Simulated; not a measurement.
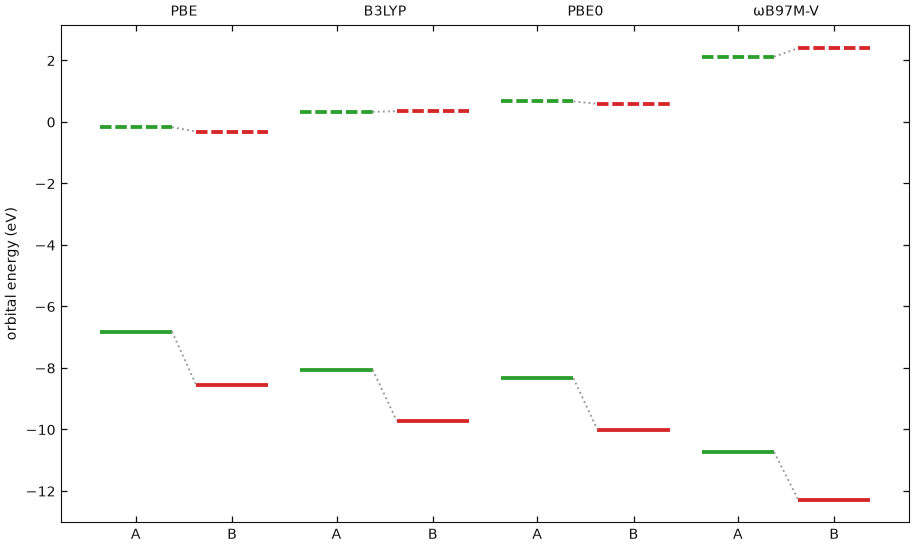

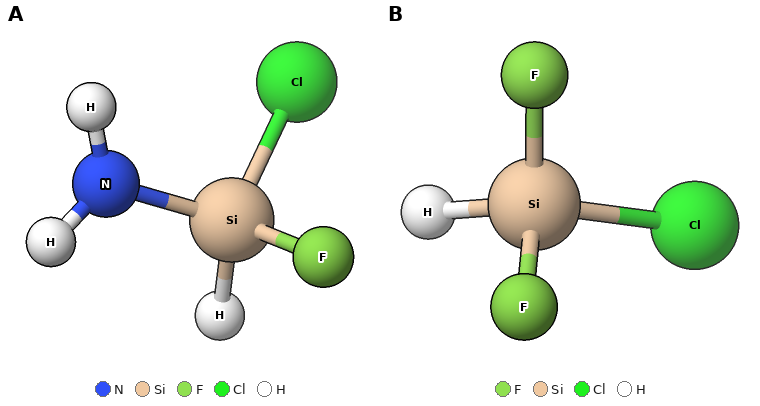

One change: A, SiNH₃ClF (SMILES N[Si@H](F)Cl), becomes B, SiHClF₂ (SMILES F[SiH](F)Cl). NH₂ on Si is replaced by F. HOMO (solid) and LUMO (dashed) computed in def2-TZVPP at PBE0-D4/def2-TZVP geometries, both minima by their frequencies, gas phase. Empty levels above zero depend strongly on the basis.

Q: What does the change do to HOMO and LUMO?

A: PBE: the HOMO falls by 1.73 eV, the LUMO falls by 0.14 eV, and the separation goes from 6.65 to 8.23 eV. B3LYP: the HOMO falls by 1.67 eV, the LUMO rises by 0.02 eV, and the separation goes from 8.39 to 10.07 eV. PBE0: the HOMO falls by 1.68 eV, the LUMO falls by 0.07 eV, and the separation goes from 9.00 to 10.60 eV. ωB97M-V: the HOMO falls by 1.55 eV, the LUMO rises by 0.28 eV, and the separation goes from 12.85 to 14.68 eV.

Q: Do the functionals agree on the effect?

A: Not on every direction; the HOMO shift lies between −1.73 and −1.55 eV and the LUMO shift between −0.14 and 0.28 eV, while the separations themselves differ by up to 6.5 eV between functionals.
